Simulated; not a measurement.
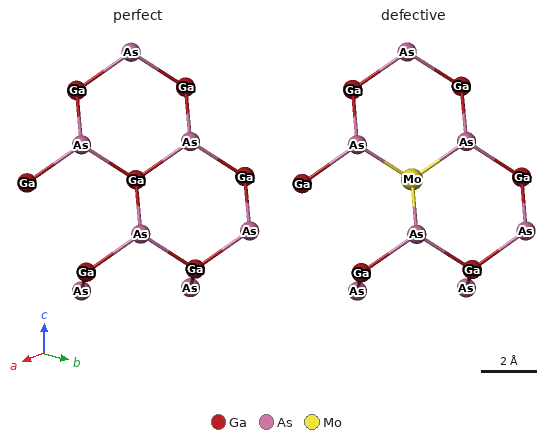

Left: perfect GaAs. Right: the same region with one point defect, after relaxing the atoms in a supercell of 128 sites. A ball-and-stick model of the atoms within 5.4 Å of one point, in a slice 3.4 Å thick across the line of sight, seen from a free direction.

Computed with an electronic-structure code, DFT, PBEsol, PAW, plane waves. (plane-wave cutoff 420 eV; k-point mesh 1 × 1 × 1; mesh shifted by (0.25, 0.25, 0.25); collinear spin) Fermi-Dirac smearing of 0.01 eV. A uniform background neutralises the charged cell. The axes drawn are those of the host's conventional cell.

Q: What kind of defect was made?

A: A gallium atom is replaced by molybdenum.

The charge state of the cell is +1.

Q: What does the relaxation do around it?

A: In the host the Ga atom has 4 As at 2.45 Å; the Mo atom ends with 4 As at 2.43 to 2.44 Å. Of the host's atoms, an arsenic atom moves furthest from its site, by 0.06 Å. The cell's net moment is 2.00 μB.

Limits of the set-up: the cell is charged, on a uniform background, and energies carry no finite-size correction.

The PBEsol relaxation behind this (128 atoms in its input) took 38 s of wall time on one NVIDIA GB300 GPU, with 8 threads of Arm Neoverse V2. The machine was shared, so the time is rough. The program was a development build.
